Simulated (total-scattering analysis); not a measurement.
# G(r) of amorphous HfO₂

66 atoms of amorphous HfO₂ at 300 K were simulated by ab initio molecular dynamics, DFT, PBE, plane waves, PAW, Langevin thermostat, no spin, fixed volume, run in the unnamed code. The density is 8.60 g/cm³, the mean pressure −1.2 GPa. All curves are averages over 1.7 ps. Such a short run of a small cell gives bond lengths well, but not slow rearrangements or the number of rare bonds. How it was made: atoms packed at random with minimum distances, then run at 3300, 2050 and 1090 K in turn at this level with a cheaper basis. A quench of picoseconds leaves more of the melt's disorder than a real glass has.

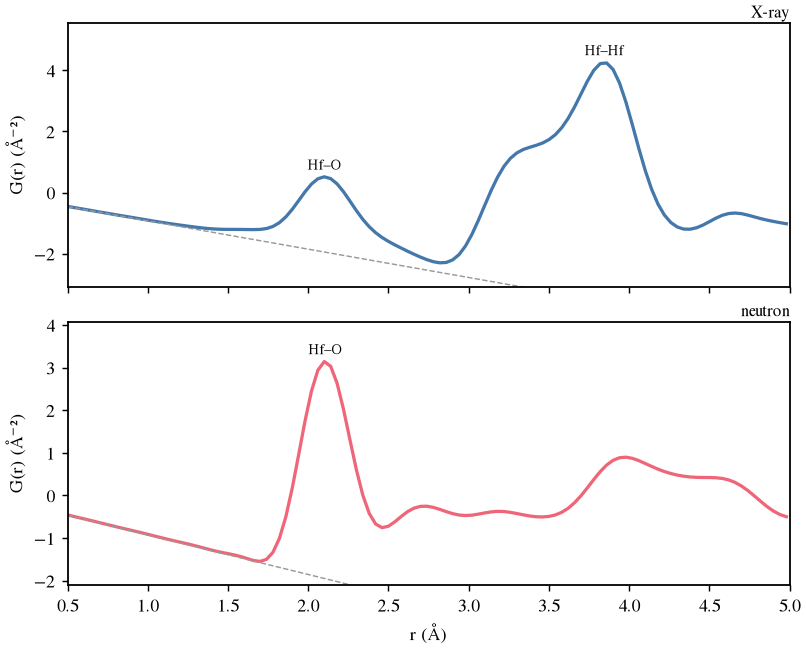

In the X-ray curve the peak at 2.10 Å comes mainly from Hf–O pairs and that at 3.84 Å from Hf–Hf pairs. In the neutron curve the peak at 2.11 Å comes mainly from Hf–O pairs. X-rays bring out Hf–Hf (67 % of their weight at Q = 0, 16 % for neutrons), neutrons O–O (36 % against 3 %). The dashed line is −4πρ₀r, with 0.0738 atoms per Å³; G(r) runs along it at small r, where there are no pairs. The curves include the broadening of a measurement up to Q = 20 Å⁻¹ with a Lorch window.

Run time: 6.4 min on 1 × NVIDIA GB200 with 16 threads of Arm Neoverse V2, shared host (unnamed code, dynamics of 1500 steps, PBE, HfO2, 66 atoms, k-mesh 1×1×1, cutoff 420 eV).
